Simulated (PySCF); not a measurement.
# C$_{2}$H$_{10}$GaN (Ga(NHMe2)H3): what the fields show

```
atom    x (Å)    y (Å)    z (Å)
  Ga   0.1394   0.2855  -1.8500
   N   0.1669   0.3069   0.2882
   C   0.9604  -0.7988   0.8198
   C  -1.1888   0.3494   0.8326
   H   0.6371   1.1858   0.5079
   H   1.9736  -0.7597   0.3982
   H   0.5006  -1.7486   0.5115
   H   1.0192  -0.7728   1.9217
   H  -1.1894   0.4133   1.9345
   H  -1.7252   1.2119   0.4153
   H  -1.7235  -0.5624   0.5303
   H   1.7031   0.3086  -2.1119
   H  -0.6706   1.6260  -2.0948
   H  -0.6223  -1.0889  -2.0601
```

Geometry: PBE0-D3(BJ)/def2-SVP.

These are results of PBE0/def2-SVPD, SCF density, gas phase (PySCF 2.14.0), not measurements.

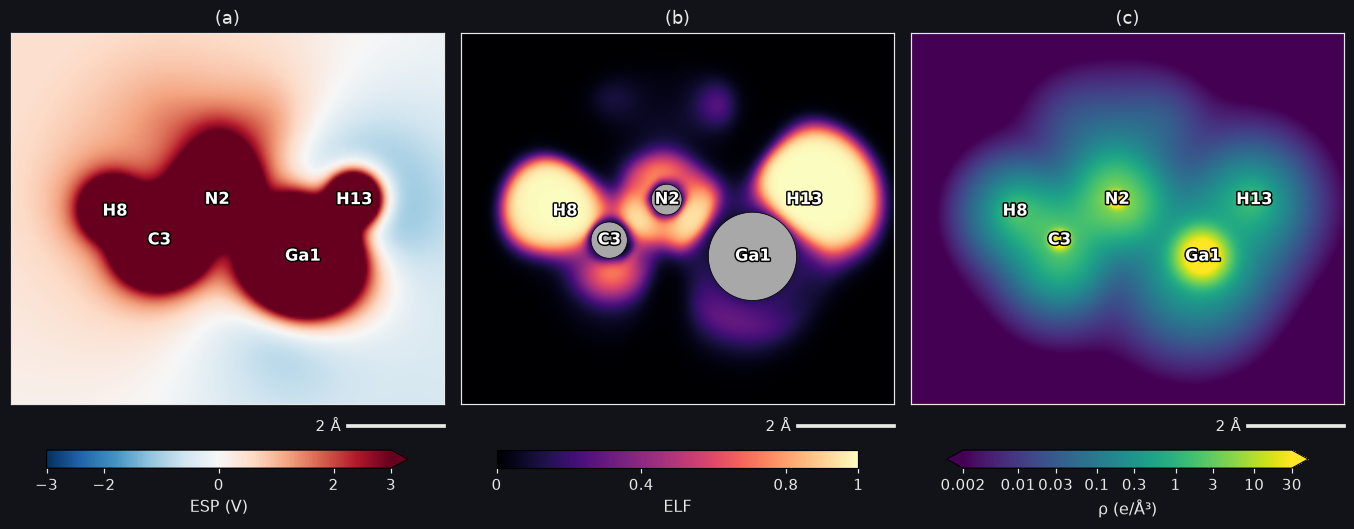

Figure 1. (a) molecular electrostatic potential; (b) ELF; (c) electron density on the plane of atoms N2, C3 and H8. Grey discs cover the atomic cores in the ELF map.

**Describe what can be read from this map.**

The section cuts through Ga, N, C and H sites.
C–N (1.46 Å): ρ is about 1.9 e/Å³ halfway; the ELF peaks at about 0.95 between the atoms; localised, covalent bonding.
Ga–N (2.14 Å): ρ at the midpoint is about 0.48 e/Å³; the ELF peaks at about 0.95 in the valence shell of N, 0.7 Å from its nucleus, and is about 0.30 at the midpoint.
C–H (1.10 Å): ρ is about 1.9 e/Å³ halfway; the ELF climbs to about 1 towards the hydrogen, as it does in any bond to H (a covalent bond by its length).
Ga–H (1.59 Å): ρ is about 0.91 e/Å³ halfway; the ELF climbs to about 1 towards the hydrogen.
In this plane, outside the dense part of the molecule, the potential is most negative (−1.1 V) near H13.

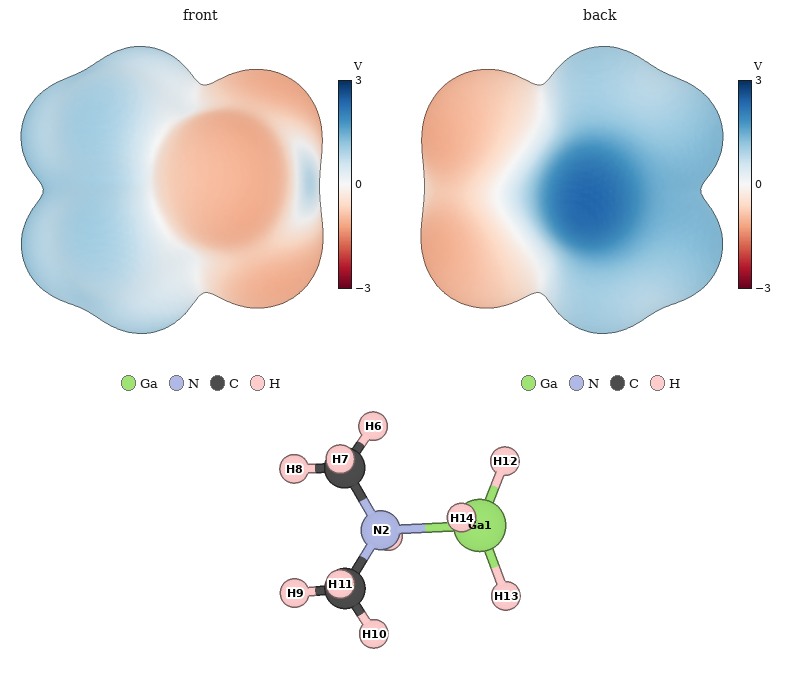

Figure 2. The molecular electrostatic potential painted on the density surface at 0.002 e/bohr³, seen from the front and from behind; red is negative and blue positive. The bare structure is drawn below in the same view.

**Describe the electrostatic potential map.**

The most negative region (about −1.1 V) lies over H12, H13 and H14, the most positive (about +2.4 V) over H5.

The TDDFT PBE0/def2-SVPD run behind this (14 atoms in its input) took 80 s of wall time on one thread of Intel Xeon at 2.5 GHz, with a peak memory of 0.84 GiB. The host was shared with other jobs, which can slow a run.
